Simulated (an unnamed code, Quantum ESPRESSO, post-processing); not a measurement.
# Li(110), 4 layers, one monolayer of Na on longbridge sites against a metal electrode, part 3 of 5

Wanted: the capacitance of Li(110), 4 layers, one monolayer of Na on longbridge sites by the effective screening medium.

Quantum ESPRESSO 7.5; plane-wave DFT, PBE, GBRV ultrasoft pseudopotentials; geometry by the unnamed code with PAW datasets.

So far. Step 3 (Self-consistent run: charge -0.0258 e): Gauss's law asks for a slope of 180.95 q/A = -0.542 eV/Å in the gap; the run gives -0.513. Step 4 (SCF with pw.x: charge -0.0129 e): The electrode's potential over the Fermi level goes from 1.829 to 2.432 eV, the far face's from 3.354 to 3.327 eV.

### 5. Ground state

q2.in reads:

```
&control
  prefix = 'q2'
  outdir = './out'
  pseudo_dir = './pseudo'
  calculation = 'scf'
  tprnfor = .true.
/
&system
  ibrav = 0
  nat = 5
  ntyp = 2
  ecutwfc = 40
  ecutrho = 200
  occupations = 'smearing'
  smearing = 'mv'
  degauss = 0.02
  assume_isolated = 'esm'
  esm_bc = 'bc3'
  tot_charge = 0.0
/
&electrons
  conv_thr = 1e-08
  mixing_beta = 0.4
  electron_maxstep = 120
  mixing_mode = 'local-TF'
  startingpot = 'file'
/
ATOMIC_SPECIES
  Li  6.9400  li_pbe_v1.4.uspp.F.UPF
  Na  22.9898  na_pbe_v1.5.uspp.F.UPF
CELL_PARAMETERS angstrom
  2.46780266630000 -1.74500000000000 0.00000000000000
  2.46780266630000 1.74500000000000 0.00000000000000
  0.00000000000000 0.00000000000000 25.40340799900000
ATOMIC_POSITIONS crystal
  Li  0.000000000000 0.000000000000 -0.086635400852
  Li  0.500000000000 0.500000000000 0.010509150248
  Li  0.000000000000 0.000000000000 0.105141021957
  Li  0.500000000000 0.500000000000 0.199112842026
  Na  0.000000000000 0.000000000000 0.308408794414
K_POINTS automatic
  8 8 1 0 0 0
```

On the command line:

```bash
cp -r out/q1.save out/q2.save
OMP_NUM_THREADS=1 mpirun -n 2 pw.x -nk 2 -in q2.in > q2.out
```

Log:

```text
[banner, memory and clock lines left out]
Program PWSCF v.7.5 starts
[...]
Message from routine setup:
[...]
number of electrons       =        21.00
     number of Kohn-Sham states=           15
     kinetic-energy cutoff     =      40.0000  Ry
     charge density cutoff     =     200.0000  Ry
[...]
number of k points=    21  Marzari-Vanderbilt smearing, width (Ry)=  0.0200
[...]
Dense  grid:    70439 G-vectors     FFT dimensions: (  25,  25, 225)
[...]
The initial density is read from file :
[...]
negative rho (up, down):  2.312E-06 0.000E+00
     Starting wfcs are   25 randomized atomic wfcs
[...]
negative rho (up, down):  1.096E-04 0.000E+00
[...]
estimated scf accuracy    <       0.48777914 Ry
[...]
negative rho (up, down):  1.609E-05 0.000E+00
[...]
estimated scf accuracy    <       0.07072564 Ry
[...]
estimated scf accuracy    <       0.02127975 Ry
[...]
estimated scf accuracy    <       0.00316622 Ry
[...]
estimated scf accuracy    <       0.00143626 Ry
[...]
estimated scf accuracy    <       0.00216891 Ry
[...]
estimated scf accuracy    <       0.00132669 Ry
[...]
estimated scf accuracy    <       0.00120204 Ry
[...]
estimated scf accuracy    <       0.00032004 Ry
[...]
estimated scf accuracy    <       0.00019310 Ry
[...]
negative rho (up, down):  1.508E-08 0.000E+00
[...]
estimated scf accuracy    <       0.00014463 Ry
[...]
negative rho (up, down):  1.252E-05 0.000E+00
[...]
estimated scf accuracy    <       0.00000561 Ry
[...]
negative rho (up, down):  1.687E-05 0.000E+00
[...]
estimated scf accuracy    <       0.00000111 Ry
[...]
negative rho (up, down):  1.829E-05 0.000E+00
[...]
estimated scf accuracy    <       0.00000126 Ry
[...]
negative rho (up, down):  1.924E-05 0.000E+00
[...]
estimated scf accuracy    <       0.00000054 Ry
[...]
negative rho (up, down):  3.506E-05 0.000E+00
[...]
estimated scf accuracy    <       0.00000058 Ry
[...]
negative rho (up, down):  5.656E-06 0.000E+00
[...]
estimated scf accuracy    <       0.00000230 Ry
[...]
negative rho (up, down):  2.114E-06 0.000E+00
[...]
estimated scf accuracy    <       0.00000535 Ry
[...]
negative rho (up, down):  2.437E-06 0.000E+00
[...]
estimated scf accuracy    <       0.00000233 Ry
[...]
negative rho (up, down):  1.648E-06 0.000E+00
[...]
estimated scf accuracy    <       0.00000060 Ry
[...]
negative rho (up, down):  2.645E-06 0.000E+00
[...]
estimated scf accuracy    <       0.00000013 Ry
[...]
negative rho (up, down):  3.025E-06 0.000E+00
[...]
the Fermi energy is    -3.0777 ev
!    total energy              =    -153.19514068 Ry
     estimated scf accuracy    <          7.7E-09 Ry
     smearing contrib. (-TS)   =      -0.00019797 Ry
     internal energy E=F+TS    =    -153.19494272 Ry
[...]
one-electron contribution =   -4467.97341256 Ry
     hartree contribution      =    2226.17998692 Ry
     xc contribution           =     -27.80457291 Ry
     ewald contribution        =    2116.40305584 Ry
     convergence has been achieved in  22 iterations
[...]
Total force =     0.005169     Total SCF correction =     0.000138
[...]
```

Read from the output:

| Item | Value |
| --- | --- |
| Fermi energy | -3.078 eV |
| slope of the potential below | -0.004748 eV/Å |
| vacuum line at the lower end of the cell, over the Fermi level | 3.303 eV |
| slope of the potential above | 0.01313 eV/Å |
| vacuum line at the upper end of the cell, over the Fermi level | 3.081 eV |

The run needed 22 iterations to bring the estimated error under 1e-08 Ry.

The electrode's potential over the Fermi level goes from 2.432 to 3.081 eV, the far face's from 3.327 to 3.303 eV.

### 6. SCF with pw.x: charge 0.0129 e

q3.in is the input of step 5 with these lines changed:

```diff
@@ -1,3 +1,3 @@
 &control
-  prefix = 'q2'
+  prefix = 'q3'
   outdir = './out'
@@ -18,3 +18,3 @@
   esm_bc = 'bc3'
-  tot_charge = 0.0
+  tot_charge = 0.0129
 /
```

On the command line:

```bash
cp -r out/q2.save out/q3.save
OMP_NUM_THREADS=1 mpirun -n 2 pw.x -nk 2 -in q3.in > q3.out
```

Log:

```text
[banner, memory and clock lines left out]
Program PWSCF v.7.5 starts
[...]
Message from routine setup:
[...]
number of electrons       =        20.99
     number of Kohn-Sham states=           14
     kinetic-energy cutoff     =      40.0000  Ry
     charge density cutoff     =     200.0000  Ry
[...]
number of k points=    21  Marzari-Vanderbilt smearing, width (Ry)=  0.0200
[...]
Dense  grid:    70439 G-vectors     FFT dimensions: (  25,  25, 225)
[...]
The initial density is read from file :
[...]
negative rho (up, down):  3.023E-06 0.000E+00
     Starting wfcs are   25 randomized atomic wfcs
[...]
negative rho (up, down):  2.482E-04 0.000E+00
[...]
estimated scf accuracy    <       0.47915211 Ry
[...]
negative rho (up, down):  2.119E-04 0.000E+00
[...]
estimated scf accuracy    <       0.08235659 Ry
[...]
estimated scf accuracy    <       0.01547953 Ry
[...]
estimated scf accuracy    <       0.00224137 Ry
[...]
estimated scf accuracy    <       0.00496344 Ry
[...]
estimated scf accuracy    <       0.00338895 Ry
[...]
estimated scf accuracy    <       0.00288333 Ry
[...]
negative rho (up, down):  1.296E-07 0.000E+00
[...]
estimated scf accuracy    <       0.00047998 Ry
[...]
estimated scf accuracy    <       0.00243070 Ry
[...]
estimated scf accuracy    <       0.00039869 Ry
[...]
estimated scf accuracy    <       0.00054211 Ry
[...]
estimated scf accuracy    <       0.00031162 Ry
[...]
negative rho (up, down):  3.403E-06 0.000E+00
[...]
estimated scf accuracy    <       0.00008170 Ry
[...]
negative rho (up, down):  3.404E-05 0.000E+00
[...]
estimated scf accuracy    <       0.00000945 Ry
[...]
estimated scf accuracy    <       0.00002269 Ry
[...]
negative rho (up, down):  1.435E-05 0.000E+00
[...]
estimated scf accuracy    <       0.00001784 Ry
[...]
negative rho (up, down):  6.140E-06 0.000E+00
[...]
estimated scf accuracy    <       0.00000220 Ry
[...]
negative rho (up, down):  6.654E-06 0.000E+00
[...]
estimated scf accuracy    <       0.00000252 Ry
[...]
negative rho (up, down):  2.000E-06 0.000E+00
[...]
estimated scf accuracy    <       0.00000223 Ry
[...]
negative rho (up, down):  3.345E-06 0.000E+00
[...]
estimated scf accuracy    <       0.00000025 Ry
[...]
negative rho (up, down):  3.466E-06 0.000E+00
[...]
estimated scf accuracy    <       0.00000002 Ry
[...]
negative rho (up, down):  3.617E-06 0.000E+00
[...]
estimated scf accuracy    <       0.00000003 Ry
[...]
negative rho (up, down):  2.557E-06 0.000E+00
[...]
estimated scf accuracy    <       0.00000002 Ry
[...]
negative rho (up, down):  4.112E-06 0.000E+00
[...]
estimated scf accuracy    <       0.00000007 Ry
[...]
negative rho (up, down):  3.840E-06 0.000E+00
[...]
estimated scf accuracy    <       0.00000002 Ry
[...]
negative rho (up, down):  3.800E-06 0.000E+00
[...]
the Fermi energy is    -3.7704 ev
!    total energy              =    -153.18963823 Ry
     estimated scf accuracy    <          5.8E-09 Ry
     smearing contrib. (-TS)   =      -0.00023276 Ry
     internal energy E=F+TS    =    -153.18940548 Ry
[...]
one-electron contribution =   -4466.88827251 Ry
     hartree contribution      =    2225.09703780 Ry
     xc contribution           =     -27.80122661 Ry
     ewald contribution        =    2116.40305584 Ry
     convergence has been achieved in  26 iterations
[...]
Total force =     0.005176     Total SCF correction =     0.000249
[...]
```

Read from the output:

| Property | Result |
| --- | --- |
| Fermi energy | -3.770 eV |
| slope of the potential below | -0.003113 eV/Å |
| vacuum line at the lower end of the cell, over the Fermi level | 3.286 eV |
| slope of the potential above | 0.2796 eV/Å |
| vacuum line at the upper end of the cell, over the Fermi level | 3.773 eV |

The electrode's potential over the Fermi level goes from 3.081 to 3.773 eV, the far face's from 3.303 to 3.286 eV.

### 7. SCF with pw.x: charge 0.0258 e

q4.in is the input of step 6 with these lines changed:

```diff
@@ -1,3 +1,3 @@
 &control
-  prefix = 'q3'
+  prefix = 'q4'
   outdir = './out'
@@ -18,3 +18,3 @@
   esm_bc = 'bc3'
-  tot_charge = 0.0129
+  tot_charge = 0.0258
 /
```

On the command line:

```bash
cp -r out/q3.save out/q4.save
OMP_NUM_THREADS=1 mpirun -n 2 pw.x -nk 2 -in q4.in > q4.out
```

Log:

```text
[banner, memory and clock lines left out]
Program PWSCF v.7.5 starts
[...]
Message from routine setup:
[...]
number of electrons       =        20.97
     number of Kohn-Sham states=           14
     kinetic-energy cutoff     =      40.0000  Ry
     charge density cutoff     =     200.0000  Ry
[...]
number of k points=    21  Marzari-Vanderbilt smearing, width (Ry)=  0.0200
[...]
Dense  grid:    70439 G-vectors     FFT dimensions: (  25,  25, 225)
[...]
The initial density is read from file :
[...]
negative rho (up, down):  3.798E-06 0.000E+00
     Starting wfcs are   25 randomized atomic wfcs
[...]
negative rho (up, down):  2.459E-04 0.000E+00
[...]
estimated scf accuracy    <       0.46028389 Ry
[...]
negative rho (up, down):  2.377E-04 0.000E+00
[...]
estimated scf accuracy    <       0.08408729 Ry
[...]
negative rho (up, down):  1.453E-08 0.000E+00
[...]
estimated scf accuracy    <       0.01344277 Ry
[...]
estimated scf accuracy    <       0.00175906 Ry
[...]
estimated scf accuracy    <       0.00330638 Ry
[...]
estimated scf accuracy    <       0.00315409 Ry
[...]
negative rho (up, down):  2.033E-08 0.000E+00
[...]
estimated scf accuracy    <       0.00341858 Ry
[...]
estimated scf accuracy    <       0.00148233 Ry
[...]
estimated scf accuracy    <       0.00069931 Ry
[...]
estimated scf accuracy    <       0.00033917 Ry
[...]
estimated scf accuracy    <       0.00010014 Ry
[...]
estimated scf accuracy    <       0.00005192 Ry
[...]
negative rho (up, down):  2.351E-07 0.000E+00
[...]
estimated scf accuracy    <       0.00007056 Ry
[...]
estimated scf accuracy    <       0.00005617 Ry
[...]
negative rho (up, down):  5.692E-05 0.000E+00
[...]
estimated scf accuracy    <       0.00007172 Ry
[...]
negative rho (up, down):  3.122E-08 0.000E+00
[...]
estimated scf accuracy    <       0.00002161 Ry
[...]
negative rho (up, down):  2.189E-07 0.000E+00
[...]
estimated scf accuracy    <       0.00000712 Ry
[...]
negative rho (up, down):  5.906E-06 0.000E+00
[...]
estimated scf accuracy    <       0.00000085 Ry
[...]
negative rho (up, down):  3.400E-06 0.000E+00
[...]
estimated scf accuracy    <       0.00000142 Ry
[...]
negative rho (up, down):  5.805E-06 0.000E+00
[...]
estimated scf accuracy    <       0.00000065 Ry
[...]
negative rho (up, down):  5.079E-06 0.000E+00
[...]
estimated scf accuracy    <       0.00000061 Ry
[...]
negative rho (up, down):  4.713E-06 0.000E+00
[...]
estimated scf accuracy    <       0.00000017 Ry
[...]
negative rho (up, down):  4.498E-06 0.000E+00
[...]
estimated scf accuracy    <       0.00000004 Ry
[...]
negative rho (up, down):  4.525E-06 0.000E+00
[...]
estimated scf accuracy    <       0.00000002 Ry
[...]
negative rho (up, down):  4.616E-06 0.000E+00
[...]
the Fermi energy is    -4.5003 ev
!    total energy              =    -153.18423519 Ry
     estimated scf accuracy    <          9.3E-09 Ry
     smearing contrib. (-TS)   =      -0.00025008 Ry
     internal energy E=F+TS    =    -153.18398510 Ry
[...]
one-electron contribution =   -4465.74751461 Ry
     hartree contribution      =    2223.95825468 Ry
     xc contribution           =     -27.79778102 Ry
     ewald contribution        =    2116.40305584 Ry
     convergence has been achieved in  25 iterations
[...]
Total force =     0.005206     Total SCF correction =     0.000259
[...]
```

Numbers from this step:

```
Fermi energy                                                   : -4.500 eV
vacuum line at the lower end of the cell, over the Fermi level : 3.273 eV
slope of the potential above                                   : 0.5475 eV/Å
vacuum line at the upper end of the cell, over the Fermi level : 4.501 eV
```

The electrode's potential over the Fermi level goes from 3.773 to 4.501 eV, the far face's from 3.286 to 3.273 eV.

### 8. SCF with pw.x: charge 0.0517 e

q5.in is the input of step 7 with these lines changed:

```diff
@@ -1,3 +1,3 @@
 &control
-  prefix = 'q4'
+  prefix = 'q5'
   outdir = './out'
@@ -18,3 +18,3 @@
   esm_bc = 'bc3'
-  tot_charge = 0.0258
+  tot_charge = 0.0517
 /
```

On the command line:

```bash
cp -r out/q4.save out/q5.save
OMP_NUM_THREADS=1 mpirun -n 2 pw.x -nk 2 -in q5.in > q5.out
```

Log:

```text
[banner, memory and clock lines left out]
Program PWSCF v.7.5 starts
[...]
Message from routine setup:
[...]
number of electrons       =        20.95
     number of Kohn-Sham states=           14
     kinetic-energy cutoff     =      40.0000  Ry
     charge density cutoff     =     200.0000  Ry
[...]
number of k points=    21  Marzari-Vanderbilt smearing, width (Ry)=  0.0200
[...]
Dense  grid:    70439 G-vectors     FFT dimensions: (  25,  25, 225)
[...]
The initial density is read from file :
[...]
negative rho (up, down):  4.610E-06 0.000E+00
     Starting wfcs are   25 randomized atomic wfcs
[...]
negative rho (up, down):  8.694E-04 0.000E+00
[...]
estimated scf accuracy    <       1.46542507 Ry
[...]
negative rho (up, down):  8.102E-04 0.000E+00
[...]
estimated scf accuracy    <       0.33395283 Ry
[...]
estimated scf accuracy    <       0.05074510 Ry
[...]
estimated scf accuracy    <       0.01446791 Ry
[...]
estimated scf accuracy    <       0.00768624 Ry
[...]
estimated scf accuracy    <       0.00302139 Ry
[...]
estimated scf accuracy    <       0.00206162 Ry
[...]
estimated scf accuracy    <       0.00217190 Ry
[...]
estimated scf accuracy    <       0.00132977 Ry
[...]
estimated scf accuracy    <       0.00062110 Ry
[...]
estimated scf accuracy    <       0.00114958 Ry
[...]
negative rho (up, down):  1.292E-04 0.000E+00
[...]
estimated scf accuracy    <       0.00095772 Ry
[...]
negative rho (up, down):  5.643E-05 0.000E+00
[...]
estimated scf accuracy    <       0.00033191 Ry
[...]
negative rho (up, down):  1.376E-05 0.000E+00
[...]
estimated scf accuracy    <       0.00004398 Ry
[...]
negative rho (up, down):  1.002E-05 0.000E+00
[...]
estimated scf accuracy    <       0.00000714 Ry
[...]
negative rho (up, down):  8.010E-06 0.000E+00
[...]
estimated scf accuracy    <       0.00000446 Ry
[...]
negative rho (up, down):  3.049E-07 0.000E+00
[...]
estimated scf accuracy    <       0.00001007 Ry
[...]
negative rho (up, down):  4.227E-07 0.000E+00
[...]
estimated scf accuracy    <       0.00000263 Ry
[...]
negative rho (up, down):  3.710E-07 0.000E+00
[...]
estimated scf accuracy    <       0.00000128 Ry
[...]
negative rho (up, down):  1.118E-06 0.000E+00
[...]
estimated scf accuracy    <       0.00000083 Ry
[...]
negative rho (up, down):  4.236E-06 0.000E+00
[...]
estimated scf accuracy    <       0.00000058 Ry
[...]
negative rho (up, down):  1.847E-06 0.000E+00
[...]
estimated scf accuracy    <       0.00000091 Ry
[...]
negative rho (up, down):  2.943E-06 0.000E+00
[...]
estimated scf accuracy    <       0.00000019 Ry
[...]
negative rho (up, down):  1.998E-06 0.000E+00
[...]
estimated scf accuracy    <       0.00000023 Ry
[...]
negative rho (up, down):  6.627E-06 0.000E+00
[...]
estimated scf accuracy    <       0.00000046 Ry
[...]
negative rho (up, down):  6.206E-06 0.000E+00
[...]
the Fermi energy is    -6.0671 ev
!    total energy              =    -153.17258479 Ry
     estimated scf accuracy    <          7.6E-09 Ry
     smearing contrib. (-TS)   =      -0.00023668 Ry
     internal energy E=F+TS    =    -153.17234810 Ry
[...]
one-electron contribution =   -4463.31108333 Ry
     hartree contribution      =    2221.52614441 Ry
     xc contribution           =     -27.79046502 Ry
     ewald contribution        =    2116.40305584 Ry
     convergence has been achieved in  26 iterations
[...]
Total force =     0.005286     Total SCF correction =     0.000198
[...]
```

This step gave:

| Quantity | Value |
| --- | --- |
| Fermi energy | -6.067 eV |
| vacuum line at the lower end of the cell, over the Fermi level | 3.262 eV |
| slope of the potential above | 1.088 eV/Å |
| vacuum line at the upper end of the cell, over the Fermi level | 6.067 eV |

The electrode's potential over the Fermi level goes from 4.501 to 6.067 eV, the far face's from 3.273 to 3.262 eV.

Gauss's law asks for a slope of 180.95 q/A = 1.086 eV/Å in the gap; the run gives 1.088.

Each curve counts from the Fermi level of its own run.

The potential energy (potential at -0.0258 e) oscillates, so the rows of the table below give means over windows of 2.49 Å about each position, cut where the curve ends. Its maxima inside the range that stand out by 2 % of the span (Å: eV): -1.0: 1.85, 1.5: 1.76, 3.8: 1.73, 6.3: 1.77, 7.8: 33.2, 10.4: 2.75. Its minima: -2.3: -2.73, 0.2: -2.41, 2.7: -2.31, 5.1: -2.46, 7.0: -0.124, 8.6: -0.661.

The runs together. The potential energy by z; means over each step:

```
 z (Å)  potential at -0.0258 e (eV)  potential at -0.0129 e (eV)  potential at 0 e (eV)  potential at 0.0129 e (eV)  potential at 0.0258 e (eV)  potential at 0.0517 e (eV)
-11.41                         3.35                         3.32                   3.30                        3.28                        3.27                        3.26
 -8.92                         3.32                         3.30                   3.29                        3.28                        3.27                        3.26
 -6.43                         3.28                         3.28                   3.27                        3.26                        3.25                        3.25
 -3.94                         2.13                         2.13                   2.13                        2.12                        2.12                        2.12
 -1.45                       -0.294                       -0.291                 -0.293                      -0.294                      -0.295                      -0.286
  1.04                       -0.245                       -0.243                 -0.243                      -0.243                      -0.243                      -0.234
  3.54                       -0.268                       -0.268                 -0.267                      -0.267                      -0.267                      -0.261
  6.02                        0.133                        0.128                  0.125                       0.120                       0.116                       0.113
  8.52                         11.1                         11.1                   11.0                        11.0                        11.0                        11.0
 11.01                         2.52                         2.72                   2.95                        3.21                        3.50                        4.17
```

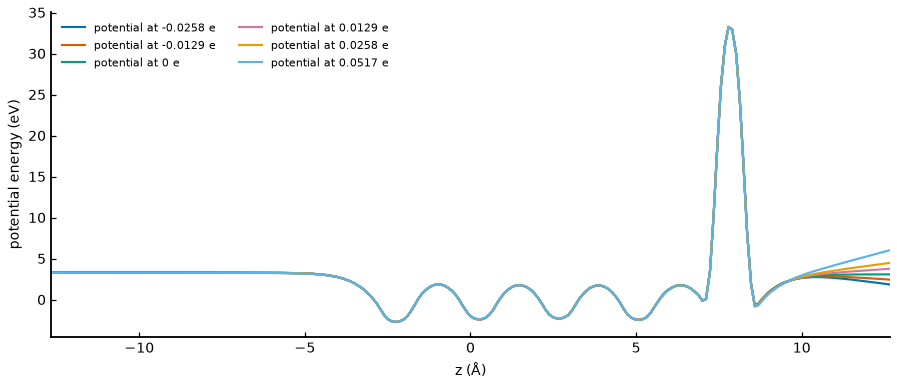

Potential energy, plotted against z.

### 9. Potential against charge, and the capacitance

This step gave:

```
mean capacitance (straight-line fit) : 3.389 μF/cm²
effective gap ε₀/C                   : 2.613 Å
```

The electrode's potential less the Fermi level by charge of the slab:

```csv
charge of the slab (1e13 e/cm²),electrode's potential less the Fermi level (eV)
-3.00,1.83
-1.50,2.43
0.00,3.08
1.50,3.77
3.00,4.50
6.00,6.07
```

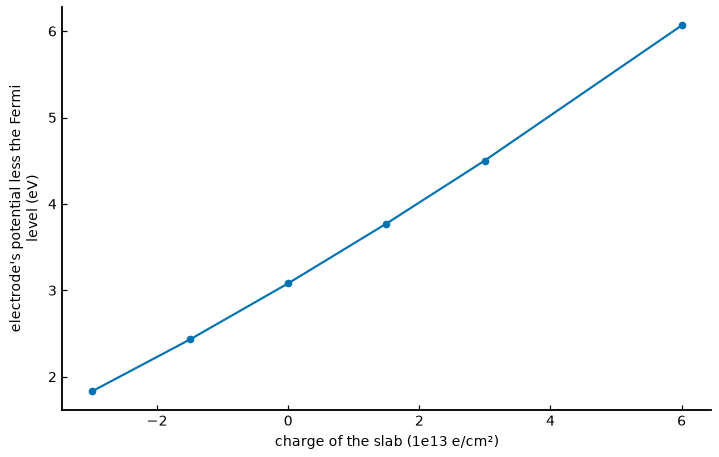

Electrode's potential less the Fermi level, plotted against charge of the slab.

The differential capacitance by charge of the slab:

```csv
charge of the slab (1e13 e/cm²),differential capacitance (μF/cm²)
-2.25,3.98
-0.75,3.69
0.75,3.47
2.25,3.29
4.50,3.08
```

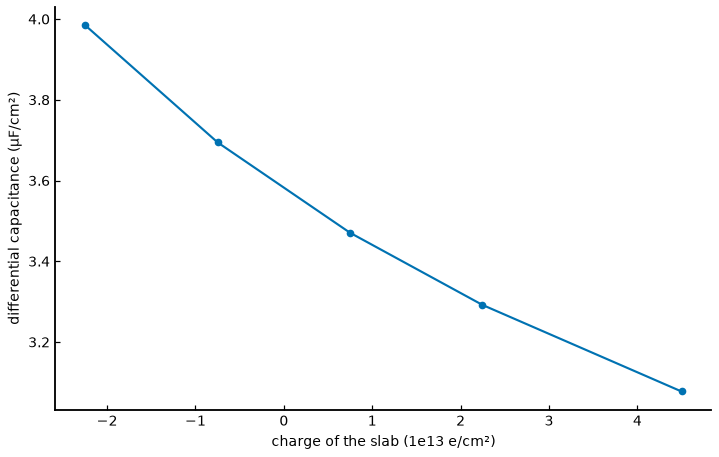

Differential capacitance, plotted against charge of the slab.

(Continued in part 4 of 5.)

[Logs are printed without paths, hosts, clocks, repeated set-up lines and the standing remarks that a program may print on its own settings, such as how far it seeks lower states.]

[Hosts, paths, dates, database ids (printed as entryN), source tags and the programs' standing remarks are cut or masked in the printed files.]

[Maps of the electrostatic potential energy from the unnamed code leave out the sawtooth potential of an applied field or a dipole correction, so their vacuum need not be flat; planar profiles and work functions include it.]
